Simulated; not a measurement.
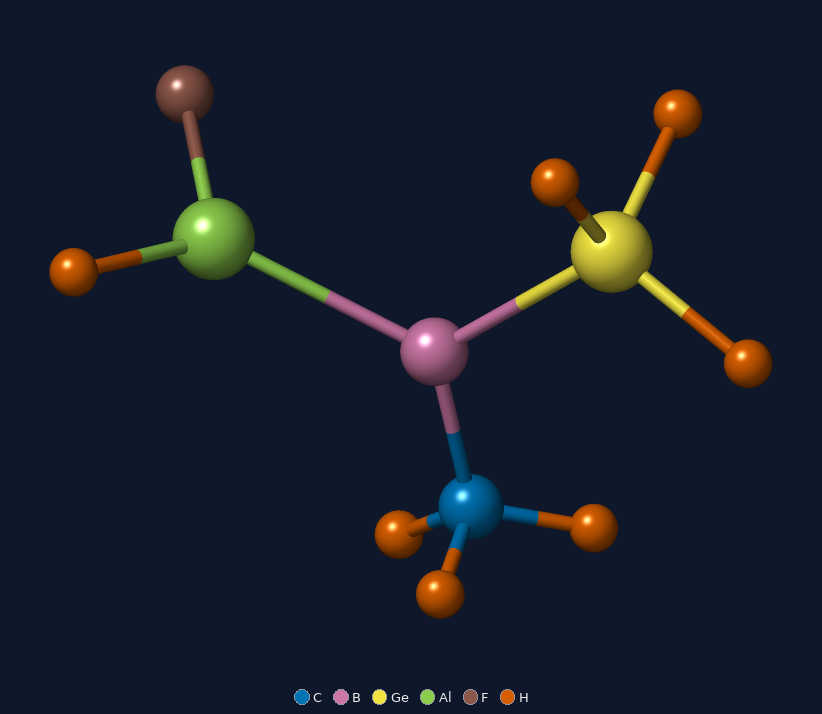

Sticks follow a distance rule. Harmonic vibrations computed with RKS PBE0-D4/def2-TZVP at a stationary point of the same level.

### How many imaginary frequencies does it have?

A minimum: no imaginary frequency, and the lowest mode lies at 33 cm⁻¹.

### List the wavenumbers.

30 modes: 33, 52, 89, 113, 145, 198, 269, 339, 430, 455, 517, 620, 665, 700, 800, 827, 872, 886, 972, 1071, 1298, 1396, 1472, 1911, 2113, 2119, 2124, 2964, 3073, 3123 cm⁻¹.

Run time: the PBE0-D4/def2-TZVP vibrational analysis behind this (12 atoms in its input) needed 4.2 min of wall time on 4 threads of Arm Neoverse V1. The host was shared, so the time is rough. The program was a development build.
